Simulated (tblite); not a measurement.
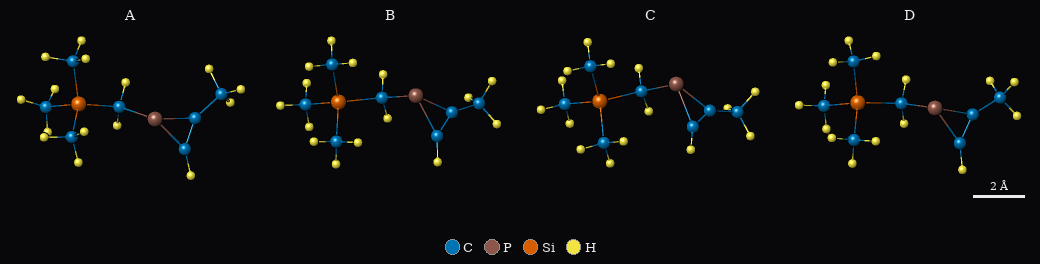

4 geometries from one relaxation of C₇H₁₅PSi, in shuffled order. The picture is a ball-and-stick view, seen at a tilt.

Level of theory: GFN2-xTB geometry optimisation, gas phase in tblite. 

Put them in the order of the run, from the start to the converged end.

A, D, B, C. They are steps 0, 108, 129, 198, at +20.4 kcal/mol, +1.18 kcal/mol, +0.63 kcal/mol relative to the last. The energy falls by 20.4 kcal/mol in 198 geometry steps. An H atom moves most after the best rigid fit: 2.11 Å. By element the largest moves are H 2.11 Å, P 1.39 Å, C 1.38 Å, Si 0.22 Å. Near-neighbour distances that change, for instance: C–Si 1.836 → 1.908 Å, C–Si 1.852 → 1.916 Å, C–C 1.528 → 1.469 Å, C–H 1.136 → 1.090 Å. Among the angles between lasting bonds that change: C–P–C 116.4° → 101.7°, C–P–C 112.1° → 101.4°, H–C–H 115.9° → 107.5°. Groups turn about C–P by about 55°, C–C by about 40°, C–Si by about 25°.
